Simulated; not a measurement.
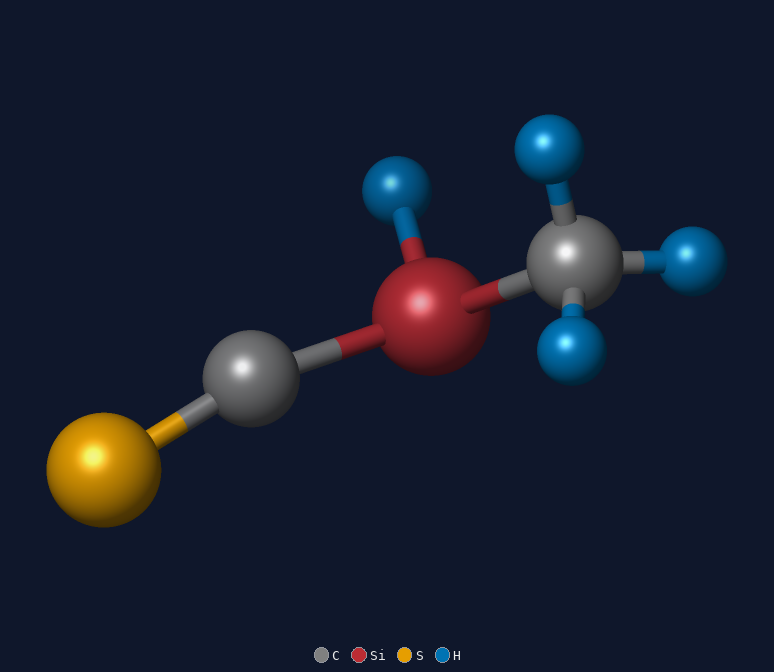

The computed structure is the end point of a PBE0-D4/def2-TZVP optimisation. No frequency run is at hand to confirm it as a minimum.

Describe the molecule.

The molecule is C₂H₄SSi. The point group is C1. Coordination, clear cases only: 1 C tetrahedral; 1 Si trigonal pyramidal.

Time and hardware: the PBE0-D4/def2-TZVP run behind this (8 atoms in its input) took 28 s of wall time on 2 threads of Arm Neoverse V2. The host was shared with other jobs. The program was a development build.
